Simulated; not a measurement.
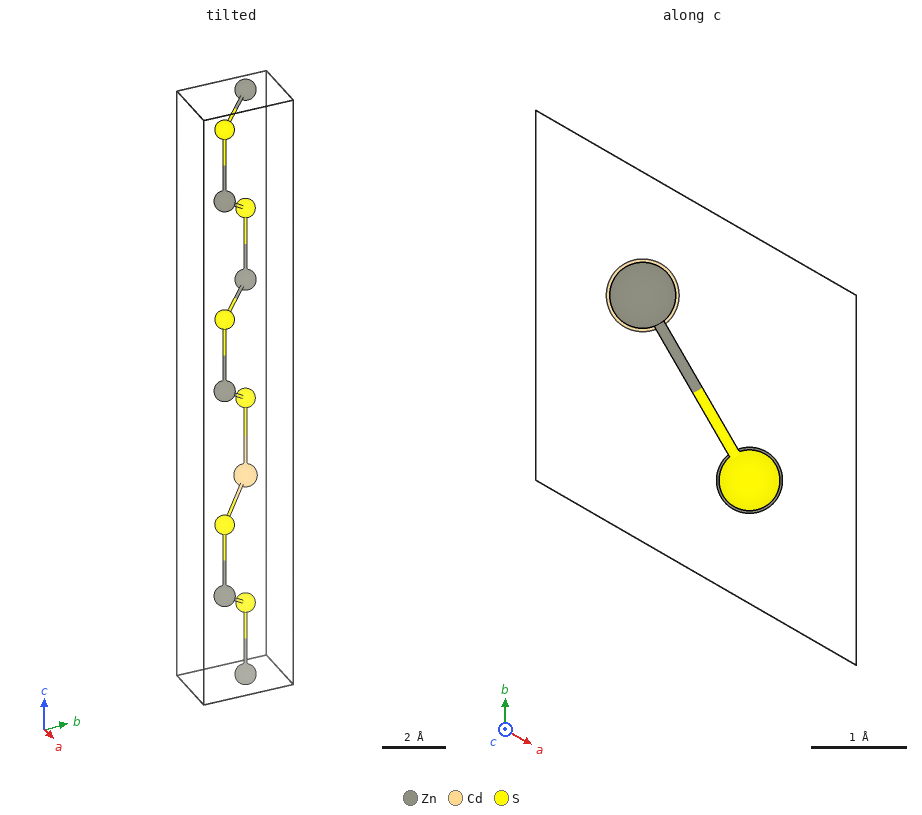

Crystal structure, ball-and-stick style, seen slightly off an axis and along the c axis. The frame is the conventional unit cell; atoms at its boundary are shown with their periodic copies.

Zn$_{5}$CdS$_{6}$, space group P3m1 (No. 156), a = 3.894 Å, b = 3.894 Å, c = 19.277 Å, α = 90.00°, β = 90.00°, γ = 120.00°. Starting structure: a structure type filled with these elements by a generator (whether the compound takes this form wasn't checked). Earlier steps of the study, as a rule a relaxation of our own, may have changed the cell and positions, so they can lie some per cent off the listed ones. It went into a calculation with the program.

This one geometry was computed with an electronic-structure code (DFT, plane waves, PAW) at three levels of theory: LDA, PBE and r2SCAN.

Question: Which level gives the highest pressure at this volume, and what does that say about its equilibrium volume?

Answer: Highest: PBE (0.0 GPa), which points to the largest equilibrium volume. Lowest, with the smallest volume: LDA (-5.7 GPa). Levels within 0.5 GPa of each other can't be told apart.

Question: How does the band gap change with the level of theory?

Answer: LDA: a gap of 1.33 eV, direct; PBE: a gap of 1.58 eV, direct; r2SCAN: a gap of 2.09 eV, direct.

Question: Collect the results in a table.

Answer:
| level | cutoff (eV) | k-mesh of the run's cell | gap (eV) | pressure (GPa) |
| --- | --- | --- | --- | --- |
| LDA | 420 | 12×12×2 | 1.33 | -5.7 |
| PBE | 420 | 12×12×2 | 1.58 | 0.0 |
| r2SCAN | 500 | 12×12×2 | 2.09 | -2.0 |

Gaps are taken on the k-mesh, the band path or extra points of each run.

Wall time of the runs with 12 atoms in the input: LDA single point, 1.7 min; PBE single point, 1.8 min; r2SCAN single point, 2.6 min. They ran on 4 threads of Intel Xeon at 2.7 GHz. Launch command: `dft run input.yaml --threads 4 --pin off --max-ram 8192MiB --backend cpu --events-out ev --progress --plain --runs-dir out`. This isn't a like-for-like benchmark. The hosts were shared, and the program was a development build.
